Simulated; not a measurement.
# Simulated STM of 1T-CdClBr, 2 layers, AA

What would an STM show on 1T-CdClBr, 2 layers, AA at several biases?

Calculated with an electronic-structure code; plane-wave DFT, r2SCAN-D4, built-in PAW, in the first sound run; inputs show where later runs differ.

## (1) The starting structure

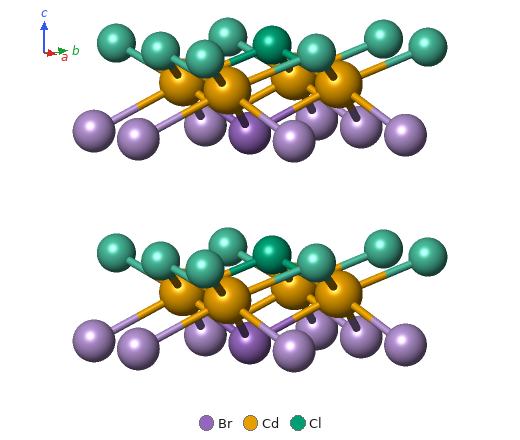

The cell as given, from the side, with the c axis up (bromine purple, cadmium orange, chlorine teal). Some periodic images of atoms are drawn too.

The cell holds 6 atoms: 2 Br, 2 Cd and 2 Cl. Its edges and angles: a = 3.990 Å, b = 3.990 Å, c = 45.598 Å, α = 90.0°, β = 90.0°, γ = 120.0°. Vacuum lies along c.

## (2) Relaxation

The starting cell is a guess, so the in-plane lattice and the atoms are relaxed first, with the slab cut off from its images along the normal.

File input.yaml:

```yaml
crystal:
  lattice:
    - [3.99, 0.0, 0.0]
    - [-1.995, 3.4554413611, 0.0]
    - [0.0, 0.0, 45.5977049512]
  atoms:
    - { symbol: Br, position: [0.6666666667, 0.3333333333, 0.4199772778] }
    - { symbol: Cd, position: [0.0, 0.0, 0.4458431692] }
    - { symbol: Cl, position: [0.3333333333, 0.6666666667, 0.4654587879] }
    - { symbol: Br, position: [0.6666666667, 0.3333333333, 0.5345412121] }
    - { symbol: Cd, position: [0.0, 0.0, 0.5604071035] }
    - { symbol: Cl, position: [0.3333333333, 0.6666666667, 0.5800227222] }
  periodic: [true, true, false]
kpoints:
  mp_grid: { grid: [8, 8, 1] }
hamiltonian:
  xc: r2scan
  dispersion: d4
scf:
  occupations: { method: fermi_dirac, width: 0.05 }
  convergence: { dr2_threshold: 1.0e-09 }
relax:
  f_tol: 0.015
  max_steps: 90
  cell: {}
output:
  write_potential: true
  write_density: true
  volumetric_format: npy
```

The run is started by

```console
$ dft run input.yaml --threads 4 --pin off --max-ram 6144MiB --backend cpu --events-out ev --progress --plain --runs-dir out
```

Numbers of over 12 decimals in the logs are rounded to 6 here.

Output:

```text
Warning: relax.cell: scf.convergence.dr2_threshold = 1e-9 eV is looser than the 2.00527657366e-10 eV advised for a relaxation that steers and ends on the stress (1e-10 eV for each atom of the cell: 6, times the square of relax.cell.stress_2d_tol = 0.05 N/m over 17.3 Å (the atoms' height at the walk's start and 5 Å past either face), 2.891e-2 GPa, over a crystal's default 0.05). What an SCF threshold leaves in a stress goes as its square root, and in the free energy as the threshold itself, and one threshold admits the most on a small cell: [figures from the program's tests cut] Set scf.convergence.dr2_threshold to 2.00527657366e-10 eV or tighter. [rest of the remark cut]
Engine: dft, aarch64-unknown-linux-gnu
Pseudopotentials: kind: paw
Pseudopotential: Br, paw, valence charge 7, recommended cutoff 500 eV (meta_gga), Br.paw
Pseudopotential: Cd, paw, valence charge 20, recommended cutoff 500 eV (meta_gga), Cd.paw
Pseudopotential: Cl, paw, valence charge 7, recommended cutoff 500 eV (meta_gga), Cl.paw
Functional definition: r2SCAN
  parameter k0 = 0.174
  parameter k1 = 0.065
  parameter a1 = 4.9479
  exchange = r2scan_x(k0 = k0, k1 = k1, a1 = a1)
  correlation = r2scan_c
Crystal: 6 atoms, lattice volume = 628.665 Å³
Basis set: ecut = 500 eV, 16097 PW (Γ), exchange–correlation on 120×120×1440 points (64 copies of the dense FFT grid, shifted against one another)
Bands: 41, of which v1, the nominal top of the filled ones, is band 34 counted from 1 (33 counted from 0)
Symmetry: 6 space group operations
Space group: P3m1 (ITA 156), of the structure as read, at distance tolerance 8.6e-5 Å
k-points: 10 of 64 (time reversal used)
Non-local potential: Br, projectors of the file, l = 0: 2, l = 1: 2, l = 2: 2
Non-local potential: Cd, projectors of the file, l = 0: 3, l = 1: 2, l = 2: 2, l = 3: 1
Non-local potential: Cl, projectors of the file, l = 0: 2, l = 1: 2, l = 2: 2
PAW form: soft (Blöchl's): semilocal exchange-correlation on the pseudo side does not see the compensation charge
PAW frozen core: Br, regenerated for the run's functional (the file was generated under x = pbe(κ = 0.804, μ = 0.219515), c = pbe(β = 0.066725))
PAW frozen core: Cd, regenerated for the run's functional (the file was generated under x = pbe(κ = 0.804, μ = 0.219515), c = pbe(β = 0.066725))
PAW frozen core: Cl, regenerated for the run's functional (the file was generated under x = pbe(κ = 0.804, μ = 0.219515), c = pbe(β = 0.066725))
PAW one-centre angular grid: Br, 302 points (default); XC on 160 Gauss nodes
PAW one-centre angular grid: Cd, 590 points (default); XC on 160 Gauss nodes
PAW one-centre angular grid: Cl, 302 points (default); XC on 160 Gauss nodes
Initial density: superposition of atomic densities (neutral atoms: chi_scale 0, normalization atom), corrected by the library's trained network
Initial wavefunctions: pseudopotential atomic-orbital guess
Functional: x = r2scan, c = r2scan; τ floored in thin density (d = 2e-4 eV/Å³)
SCF iter   1: F=—  HF=-24294.208658 eV  |F-HF|=—  |Δ(HF+E_count)|=         —  Δρ=2.63e-3  dr2=2.73e-2  dr2_τ=5.49e-2  ethr=1.77e-3  ⟨swp⟩=18.4  Hψ=3107  notcnv=0  defer=7
preconditioner: auto → Resta (q_TF=auto, 1.883 Å⁻¹)  ε∞=1.6  [insulator: Δε(μ)=3.734 eV  Ē_g=13.303 eV  σ=0.050 eV  W_gap=1.00  n_scr=68 (ndim 8)  ℏωp=10.7 eV  f_vac=0.764  D(μ)=0.00/eV (n_scr^D=0)  ε∞_Penn≈1.6  vacuum switching on, ρ_ref=1.3e-2 e/Å³]
SCF iter   2: F=—  HF=-24294.281575 eV  |F-HF|=—  |Δ(HF+E_count)|=   7.29e-2  Δρ=1.44e-3  dr2=6.42e-3  dr2_τ=1.13e-3  ethr=4.01e-5  ⟨swp⟩=3.4  Hψ=1177  notcnv=0  defer=25
SCF iter   3: F=—  HF=-24294.284641 eV  |F-HF|=—  |Δ(HF+E_count)|=   3.07e-3  Δρ=4.01e-4  dr2=1.93e-3  dr2_τ=1.25e-4  ethr=9.44e-6  ⟨swp⟩=3.1  Hψ=794  notcnv=0  defer=25
SCF iter   4: F=—  HF=-24294.284377 eV  |F-HF|=—  |Δ(HF+E_count)|=   2.64e-4  Δρ=6.06e-5  dr2=6.58e-5  dr2_τ=6.84e-6  ethr=2.84e-6  ⟨swp⟩=3.0  Hψ=814  notcnv=0  defer=25
SCF iter   5: F=—  HF=-24294.284383 eV  |F-HF|=—  |Δ(HF+E_count)|=   5.90e-6  Δρ=2.68e-5  dr2=2.84e-6  dr2_τ=5.63e-7  ethr=9.68e-8  ⟨swp⟩=3.1  Hψ=868  notcnv=0  defer=25
SCF iter   6: F=—  HF=-24294.284576 eV  |F-HF|=—  |Δ(HF+E_count)|=   1.93e-4  Δρ=9.41e-6  dr2=5.02e-7  dr2_τ=4.90e-8  ethr=4.18e-9  ⟨swp⟩=3.3  Hψ=985  notcnv=0  defer=25
SCF iter   7: F=—  HF=-24294.284577 eV  |F-HF|=—  |Δ(HF+E_count)|=   1.09e-6  Δρ=2.45e-6  dr2=4.63e-8  dr2_τ=4.69e-9  ethr=7.38e-10  ⟨swp⟩=2.5  Hψ=712  notcnv=0  defer=25
SCF iter   8: F=—  HF=-24294.284577 eV  |F-HF|=—  |Δ(HF+E_count)|=   8.93e-8  Δρ=7.18e-7  dr2=6.59e-9  dr2_τ=4.03e-10  ethr=6.81e-11  ⟨swp⟩=3.1  Hψ=829  notcnv=0  defer=25
SCF iter   9: F=-24294.284577 eV  HF=-24294.284577 eV  |F-HF|=1.53e-9  |Δ(HF+E_count)|=   4.14e-9  Δρ=3.27e-7  dr2=6.85e-10  dr2_τ=6.16e-11  ethr=1.47e-12  ⟨swp⟩=12.4  Hψ=3434  notcnv=0
SCF 1 converged in 9 iterations: F = -24294.284577 eV  dr2 = 6.85e-10
  greatest PAW one-centre occupation: 1.002 electrons in one spin orbital (limit 2), on the Cd atom at site 4 (counted from 0), in its partial waves of l = 1
relax step   1: F+E_penalty+E_count = -24294.28457673 eV  Δ(F+E_penalty+E_count) = +0.000e0 eV  max|allowed force component| = 3.226e0 eV/Å  Δτ_max = 0.0000 Å  P = +18.595 N/m  Ω = 628.665 Å³  fix = [c, alpha, beta]  reactions: c +0.000 N/m  (9 SCF iters, accepted)
Crystal: 6 atoms, lattice volume = 641.926 Å³
Basis set: ecut = 500 eV, 16433 PW (Γ), exchange–correlation on 120×120×1440 points (64 copies of the dense FFT grid, shifted against one another)
Initial density: handed on by an earlier stage of this run
Initial wavefunctions: those handed on with the density
iter 1 solved again at ethr=1.82e-4 eV; its pass at ethr=3.10e-3 eV (dr2=1.23e-1 eV) is discarded
SCF iter   1: F=—  HF=-24296.226521 eV  |F-HF|=—  |Δ(HF+E_count)|=         —  Δρ=3.67e-3  dr2=1.24e-1  dr2_τ=1.45e0  ethr=1.82e-4  ⟨swp⟩=4.5  Hψ=2714  notcnv=0
preconditioner: auto → Resta (q_TF=auto, 1.877 Å⁻¹)  ε∞=1.7  [insulator: Δε(μ)=3.421 eV  Ē_g=12.810 eV  σ=0.050 eV  W_gap=1.00  n_scr=68 (ndim 8)  ℏωp=10.6 eV  f_vac=0.758  D(μ)=0.00/eV (n_scr^D=0)  ε∞_Penn≈1.7  vacuum switching on, ρ_ref=1.2e-2 e/Å³]
SCF iter   2: F=—  HF=-24296.174805 eV  |F-HF|=—  |Δ(HF+E_count)|=   5.17e-2  Δρ=1.86e-3  dr2=1.59e-2  dr2_τ=1.32e-3  ethr=1.82e-4  ⟨swp⟩=7.0  Hψ=940  notcnv=0  defer=2
SCF iter   3: F=—  HF=-24296.172291 eV  |F-HF|=—  |Δ(HF+E_count)|=   2.51e-3  Δρ=9.48e-4  dr2=2.47e-3  dr2_τ=1.65e-4  ethr=2.34e-5  ⟨swp⟩=3.3  Hψ=806  notcnv=0  defer=21
[...]
relax step   6: F+E_penalty+E_count = -24296.84218622 eV  Δ(F+E_penalty+E_count) = -1.417e-2 eV  max|allowed force component| = 4.720e-2 eV/Å  Δτ_max = 0.1367 Å  P = -0.421 N/m  Ω = 613.255 Å³  energy of the carried Pulay correction = +9.417e-4 eV  fix = [c, alpha, beta]  reactions: c -0.000 N/m  (12 SCF iters, accepted)
[...]
relax step   7: F+E_penalty+E_count = -24296.84483231 eV  Δ(F+E_penalty+E_count) = -2.646e-3 eV  max|allowed force component| = 2.158e-2 eV/Å  Δτ_max = 0.0170 Å  P = +0.087 N/m  Ω = 605.612 Å³  energy of the carried Pulay correction = +1.418e-3 eV  fix = [c, alpha, beta]  reactions: c +0.000 N/m  (9 SCF iters, accepted)
[...]
relax step   8: F+E_penalty+E_count = -24296.84490887 eV  Δ(F+E_penalty+E_count) = -7.655e-5 eV  max|allowed force component| = 6.942e-3 eV/Å  Δτ_max = 0.0081 Å  P = -0.005 N/m  Ω = 606.475 Å³  energy of the carried Pulay correction = +1.364e-3 eV  fix = [c, alpha, beta]  reactions: c -0.000 N/m  (8 SCF iters, accepted)
Initial wavefunctions: pseudopotential atomic-orbital guess (no wavefunctions were taken with the density)
iter 1 solved again at ethr=3.82e-6 eV; its pass at ethr=3.10e-3 eV (dr2=2.60e-3 eV) is discarded
SCF iter   1: F=—  HF=-24296.843904 eV  |F-HF|=—  |Δ(HF+E_count)|=         —  Δρ=2.84e-5  dr2=6.18e-7  dr2_τ=6.10e-6  ethr=3.82e-6  ⟨swp⟩=4.8  Hψ=4299  notcnv=0
eigensolver tolerance schedule: the retry pair's looser diagonalisation over-reported the residual by 4198.26 of it (diagonalisation noise at an unbounded share of the residual, at the tolerance the schedule requests for it); recorded, not acted on — ethr = c·dr2/N_el stays at c = 1.0e-1
preconditioner: auto → Resta (q_TF=auto, 1.895 Å⁻¹)  ε∞=1.7  [insulator: Δε(μ)=3.764 eV  Ē_g=12.805 eV  σ=0.050 eV  W_gap=1.00  n_scr=56 (ndim 8)  ℏωp=10.9 eV  f_vac=0.728  D(μ)=0.00/eV (n_scr^D=0)  ε∞_Penn≈1.7  vacuum switching on, ρ_ref=1.2e-2 e/Å³]
SCF iter   2: F=—  HF=-24296.843601 eV  |F-HF|=—  |Δ(HF+E_count)|=   3.02e-4  Δρ=1.40e-5  dr2=1.85e-7  dr2_τ=2.64e-7  ethr=9.09e-10  ⟨swp⟩=5.1  Hψ=1483  notcnv=0
SCF iter   3: F=—  HF=-24296.843602 eV  |F-HF|=—  |Δ(HF+E_count)|=   5.23e-7  Δρ=3.94e-6  dr2=6.36e-8  dr2_τ=2.22e-8  ethr=2.72e-10  ⟨swp⟩=2.3  Hψ=705  notcnv=0
SCF iter   4: F=—  HF=-24296.843602 eV  |F-HF|=—  |Δ(HF+E_count)|=   2.63e-8  Δρ=8.03e-7  dr2=4.31e-9  dr2_τ=1.92e-9  ethr=9.36e-11  ⟨swp⟩=3.7  Hψ=910  notcnv=0
iter 5 met the thresholds in force, and the SCF goes on: an eigenvalue changes by 4.26 meV, over its tolerance of 1.07 meV (output.eigenvalues, Limitations)
SCF iter   5: F=-24296.843602 eV  HF=-24296.843602 eV  |F-HF|=8.37e-10  |Δ(HF+E_count)|=  2.26e-10  Δρ=3.26e-7  dr2=4.85e-10  dr2_τ=2.44e-10  ethr=1.47e-12  ⟨swp⟩=20.9  Hψ=3726  notcnv=0
iter 6 met the thresholds in force, and the SCF goes on: an eigenvalue changes by 2.88 meV, over its tolerance of 1.01 meV (output.eigenvalues, Limitations)
SCF iter   6: F=-24296.843602 eV  HF=-24296.843602 eV  |F-HF|=2.66e-10  |Δ(HF+E_count)|=  5.24e-10  Δρ=1.24e-7  dr2=3.68e-11  dr2_τ=1.23e-11  ethr=1.00e-12  ⟨swp⟩=7.6  Hψ=2581  notcnv=0
Mixer restart at iter 6: flushing history
SCF iter   7: F=-24296.843602 eV  HF=-24296.843602 eV  |F-HF|=8.73e-11  |Δ(HF+E_count)|=  2.47e-10  Δρ=6.37e-8  dr2=2.03e-11  dr2_τ=6.34e-13  ethr=1.00e-12  ⟨swp⟩=9.1  Hψ=2684  notcnv=0
SCF 9 converged in 7 iterations: F = -24296.843602 eV  dr2 = 2.03e-11
relax step   9: F+E_penalty+E_count = -24296.84360179 eV  Δ(F+E_penalty+E_count) = +1.307e-3 eV  max|allowed force component| = 6.969e-3 eV/Å  Δτ_max = 0.0000 Å  P = -0.011 N/m  Ω = 606.475 Å³  fix = [c, alpha, beta]  reactions: c -0.000 N/m  stress off target by 1.13e-2 N/m on what of the cell is left free  SCF on the basis re-selected at this cell (its energy is not comparable with the rows above)  (7 SCF iters)
basis re-selected at this cell: Δ(F+E_penalty+E_count) = +1.307e-3 eV, ΔP = -0.006 N/m vs the last step (what re-selecting the basis moved, of the pressure what is left beyond the Pulay correction that the steps carried, after the strain that the cell walked since its last selection, with what the two solves' SCF thresholds leave and, on support functions, any second-order correction that the steps lacked; it is no m [...]
WARN: The output density's exchange-correlation potential varies sharply where the density is thin. Do not read a vacuum level from v_tot or v_xc, or from such a field of the output density. On a cell that repeats whose density bears no net charge and no dipole along the vacuum's axis use v_es (v_loc + v_h of the components); under efield.dipole_correction with no amplitude use v_es + v_field, which holds any externa [...]
SCF converged after 7 iterations
an eigenvalue changed by more than its tolerance at an iteration that met the thresholds in force, so the SCF went on 2 times, its first undamped step at iteration 6: the last check found none over its tolerance
Free energy (F): -24296.843602 eV
Harris-Foulkes:  -24296.843602 eV  (|F-HF|=8.73e-11)
Internal energy: -24296.843602 eV  (E = F + TS)
E sigma→0 (E₀):  -24296.843602 eV
Fermi energy:    -5.730452 eV
--- Per-component energies (eV) ---
  E_band       = -1987.692235
  E_kinetic    = 1599.568930
  E_local      = -250802.159029  (includes V_loc(G=0)·N_el)
  E_nonlocal   = 269.923486
  E_hartree    = 124506.457586
  E_xc         = -1044.660233
  E_vxc        = -986.906774  (∫ρ·V_xc dr)
  E_paw        = -14089.718996  (= ΣΔE_a)
  E_vpaw       = -1140.740433  (= ΣTr[D̂ρ^β])
  E_aug_tail   = 0.000084  (compensation charges beyond the density's cutoff)
  E_vtau       = 59.705863  (kinetic-family band-sum trace: ∫τ·v_τ [+ j·A + Jᵃ·Aᵃ] dr)
  E_ewald      = 115265.941318
  E_disp       = -0.478006  (pairwise vdW)
  E_core_change = -1.718742  (= ΣΔE_core)
  E_smearing   = -0.000000  (= −TS)
  E_closure    = -0.000000  (closes the sum)
  Σ components = -24296.843602   (vs F -24296.843602, Δ=0.00e0)
--- Forces (eV/Å), atoms counted from 1 ---
  atom   1  Br     0.00000000     0.00000000     0.00696894
  atom   2  Cd     0.00000000     0.00000000    -0.00416636
  atom   3  Cl     0.00000000    -0.00000000    -0.00418783
  atom   4  Br     0.00000000     0.00000000    -0.00065451
  atom   5  Cd     0.00000000     0.00000000     0.00078365
  atom   6  Cl     0.00000000    -0.00000000     0.00125786
  max |Σ_I F_I| component: 1.75e-6 eV/Å
--- 2D stress c σ (N/m, compression-positive) ---
       -0.011300       0.000000       0.000000
        0.000000      -0.011300       0.000000
        0.000000       0.000000      -0.000000
  P = ½ c Tr σ = -0.0113 N/m
--- Band table (eV; the first three rows and the last of 10) ---
  k-point 0: bands = [... 30 lower, -7.7592, -7.7592, -7.6533, -7.6533, -3.8897, -3.3393, -1.4948 (-1.4948°), -1.3503 (-1.3503°), ... 3 higher]
  k-point 1: bands = [... 30 lower, -8.1683, -8.0250, -7.8167, -7.7051, -3.4272, -3.0403, -0.9522 (-0.9522°), -0.8071 (-0.8071°), ... 3 higher]
  k-point 2: bands = [... 30 lower, -8.5454, -8.1391, -7.9280, -7.8001, -2.8649, -2.6537, -0.6500 (-0.6500°), -0.3636 (-0.3636°), ... 3 higher]
  k-point 9: bands = [... 30 lower, -8.5768, -8.3329, -8.2351, -8.0256, -2.6236, -2.4342, 0.3169, 0.6079, ... 3 higher]
  ° read free of the cell's end (the report's vacuum.weakly_bound_levels)
--- Relaxed structure (8 steps of the walk, 8 accepted, 1 SCFs on fresh bases) ---
  F+E_penalty+E_count = -24296.84360179 eV   max|allowed force component| = 6.969e-3 eV/Å   (the final SCF, on the basis selected at the relaxed cell)
  cell:  # Å, volume = 606.4751 Å³
    - [3.918950, -2.6293897662914102e-18, 0]
    - [-1.959475, 3.393910, 0]
    - [0, 0, 45.5977049512]
  atoms:
    - { symbol: Br, position: [0.666667, 0.333333, 0.400124] }
    - { symbol: Cd, position: [4.49367132359201e-18, 0, 0.435218] }
    - { symbol: Cl, position: [0.333333, 0.666667, 0.465959] }
    - { symbol: Br, position: [0.666667, 0.333333, 0.534708] }
    - { symbol: Cd, position: [-3.9340600846436165e-18, 0, 0.569709] }
    - { symbol: Cl, position: [0.333333, 0.666667, 0.600533] }
```

Elapsed: 2.5 min, on 4 threads of Arm Neoverse V2, shared host; peak memory 2.1 GiB; 9.8 min of CPU time.

Relaxation path:

```tsv
step	energy less that of the first step (eV)	largest force component (eV/Å)	volume (Å³)
1	0.0000	3.2258	628.67
2	-1.8887	1.5527	641.93
3	-2.3609	0.6272	639.06
4	-2.4888	0.2256	631.55
5	-2.5434	0.1085	619.94
6	-2.5576	0.0472	613.26
7	-2.5603	0.0216	605.61
8	-2.5603	0.0069	606.48
9*	-2.5590	0.0070	606.48
```

Relaxation steps marked * repeat the geometry before them on a plane-wave basis chosen anew for their cell, so energy and pressure can jump there.

Forces are held to the 6 operations that the run works with; a distortion that breaks them can't arise in this run.

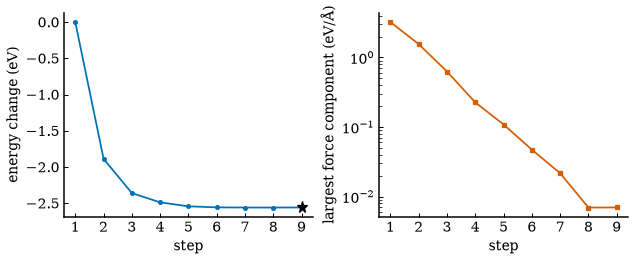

Energy and largest force along the relaxation. Stars mark steps on a basis chosen anew.

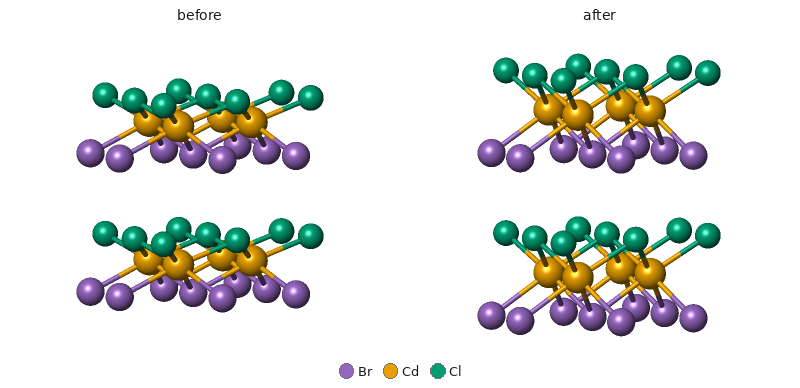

Before and after, at one scale.

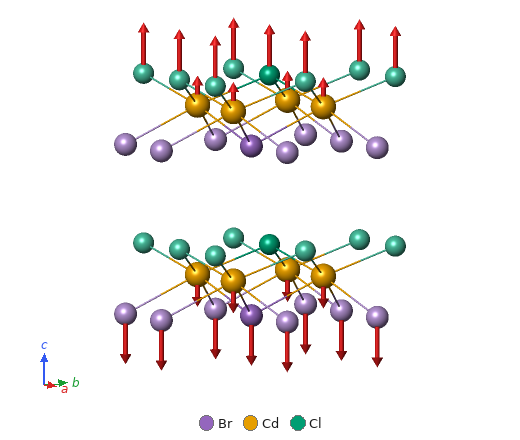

Displacements in the relaxation, exaggerated, measured against the changing cell; the longest in the cell stands for 0.94 Å. Some periodic images of atoms are drawn too.

```tsv
cell as run	before	after	change
a (Å)	3.990	3.919	-1.8 %
b (Å)	3.990	3.919	-1.8 %
```

The atoms that moved most (Å, along periodic axes as changes of fractional coordinates times the final cell, across vacuum about the mean position):

```tsv
atom	dx	dy	dz	length
Cl6	0.000	0.000	0.935	0.935
Br1	0.000	0.000	-0.905	0.905
Cd2	0.000	0.000	-0.484	0.484
Cd5	0.000	0.000	0.424	0.424
Cl3	0.000	0.000	0.023	0.023
Br4	0.000	0.000	0.008	0.008
```

Final coordinates:

```xyz
6
Lattice="3.9189 0.0000 0.0000 -1.9595 3.3939 0.0000 0.0000 0.0000 45.5977" Properties=species:S:1:pos:R:3
Br    1.9595    1.1313   18.2447
Cd    0.0000    0.0000   19.8449
Cl    0.0000    2.2626   21.2466
Br    1.9595    1.1313   24.3814
Cd    0.0000    0.0000   25.9774
Cl    0.0000    2.2626   27.3829
```

Numbers from this step:

| Item | Value |
| --- | --- |
| gap on the k-mesh | 3.764 eV |

The lattice constant a goes from 3.990 to 3.919 Å.

(Continued in part 2 of 3.)

[Logs are printed without paths, hosts, clocks, repeated set-up lines and the standing remarks that a program may print on its own settings, such as how far it seeks lower states.]

[Hosts, paths, dates, database ids (printed as entryN), source tags and the programs' standing remarks are cut or masked in the printed files.]
